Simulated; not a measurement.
# States layer by layer in Ni(100)

The density of states of Ni(100), projected onto the atoms of each layer (PBE, 16 × 16 k-points in the plane). Symbols along the top name the layers, the dashed line is the Fermi level. The brightest or darkest 1 % of values share one colour.

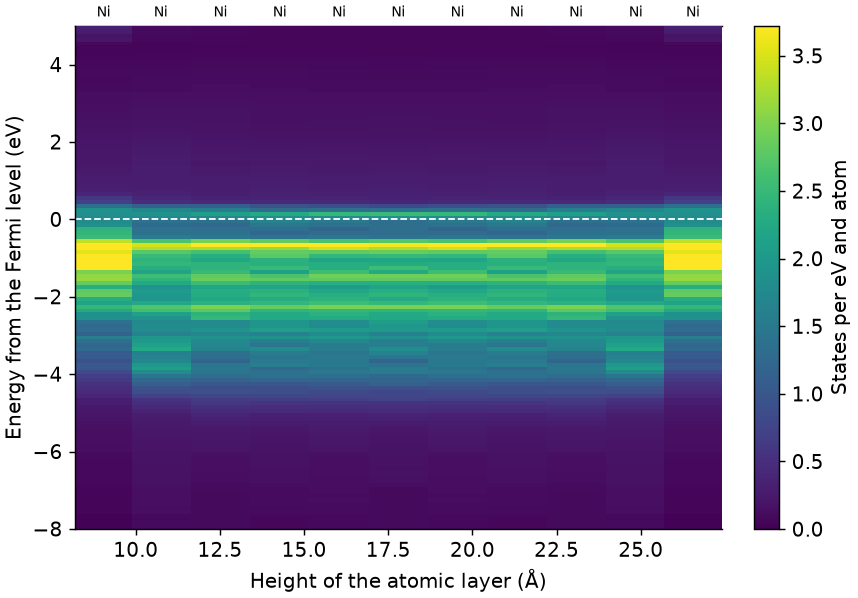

Within 1 eV of the Fermi level the lowest layer holds 1.96 states per eV and atom, the topmost 1.96 and the middle one 1.51. Of the filled states down to −8 eV, those at the surface spread less (root-mean-square width 1.32 eV) than those in the middle (1.50 eV), as atoms with fewer neighbours have narrower bands.

Unless a measurement is named, the values are calculated.

Cost of the run (SCF, bands and DOS, PBE, spin-polarised, Ni, 11 atoms, k-mesh 16×16×1, cutoff 420 eV): 3.4 min of wall time on 4 threads of Intel Xeon 6975P-C (Granite Rapids), shared host.
